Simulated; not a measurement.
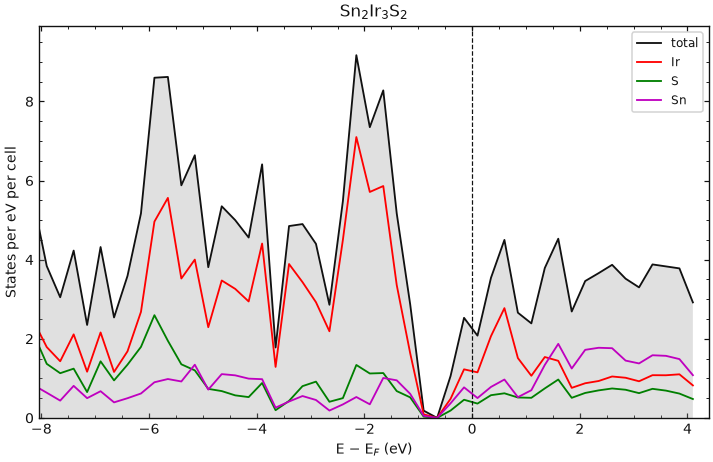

Density of states. Energies are counted from the Fermi level. The partial curves are projected on Löwdin-orthogonalised atomic shells.

System: Sn2Ir3S2, space group R-3m, 7 atoms in the cell, a structure borrowed from another compound.

```cif
data_structure
_symmetry_space_group_name_H-M 'R-3m:H'
_symmetry_Int_Tables_number 166
_cell_length_a 5.4665
_cell_length_b 5.4665
_cell_length_c 13.3947
_cell_angle_alpha 90.000
_cell_angle_beta 90.000
_cell_angle_gamma 120.000
_cell_volume 346.64
loop_
_atom_site_label
_atom_site_type_symbol
_atom_site_symmetry_multiplicity
_atom_site_Wyckoff_symbol
_atom_site_fract_x
_atom_site_fract_y
_atom_site_fract_z
_atom_site_occupancy
Ir1 Ir 9 d 0.16667 0.33333 0.83333 1
S1 S 6 c 0.33333 0.66667 0.94967 1
Sn1 Sn 3 b 0.66667 0.33333 0.83333 1
Sn2 Sn 3 a 0.00000 0.00000 0.00000 1
```

Computed with an electronic-structure code: DFT with PBE, PAW plane waves, no spin polarisation, 6×6×6 k mesh, 420 eV cutoff, Methfessel-Paxton smearing of 0.041 eV.

Metal or insulator, and how many states lie at the Fermi level?

It is a metal. The density of states at the Fermi level is about 2.3 per eV and cell (mean within 0.25 eV), or 0.33 per atom.

Which states dominate at the Fermi level?

By projected weight, the states within 0.3 eV of the Fermi level are Ir (55 %), Sn (30 %) and S (20 %).

The structure was built from a prototype or by substitution, so it need not be a known phase. The atoms aren't at rest in this cell (largest force 3.8 eV/Å), so the relaxed material can differ. The cell is at 28 GPa in this functional. Spin-orbit coupling is left out, which matters for Ir.

The run behind this (7 atoms in its input) took 76 s (wall time) on one thread (processor not recorded). The program was a development build.
